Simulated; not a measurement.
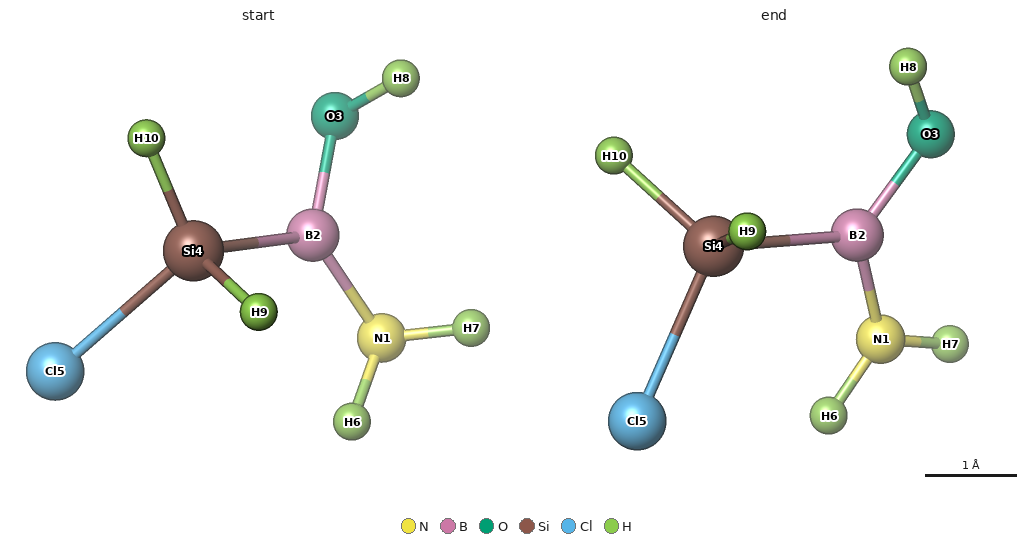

The structure of BSiNH5OCl (coarse preliminary run) before (left) and after (right) a relaxation, at one scale.

A ball-and-stick model, seen from a free direction.

The start comes from a force field.

All numbers below come from an electronic-structure code, RKS PBE-D4/def2-SVP. Set-up: force threshold 0.03 eV/Å; at most 200 steps.

### Summarise the run.

After 18 accepted moves (19 points after the start) the energy has fallen by 35.4 kcal/mol. Largest force component: 4.2 eV/Å at the start, 0.0084 eV/Å at the end. The line search rejected the trial step at point 18 of the run, counted from 0. The atom that moves furthest after the best rigid fit is O3 (1.05 Å). By element the largest moves are O 1.05 Å, Cl 1.02 Å, H 0.98 Å, B 0.35 Å, N 0.19 Å, Si 0.07 Å. Near-neighbour distances that change, for instance: Si4–H10 1.400 → 1.508 Å, N1–H6 1.121 → 1.020 Å, N1–B2 1.497 → 1.405 Å, B2–Si4 1.966 → 2.041 Å. Among the angles between lasting bonds that change: B2–N1–H6 105.7° → 121.8°, B2–N1–H7 108.8° → 123.0°, H6–N1–H7 105.7° → 115.1°. Among other motions, groups turn about B2–O3 by about 85°, B2–Si4 by about 60°.

The run behind this (10 atoms in its input) needed 26 s of wall time on 4 threads of Arm Neoverse V1. Command: `dft run in.yaml --threads 4 --pin off --events-out ev --progress --plain --max-ram 10444MiB`. The host was shared with other jobs. The program was a development build.
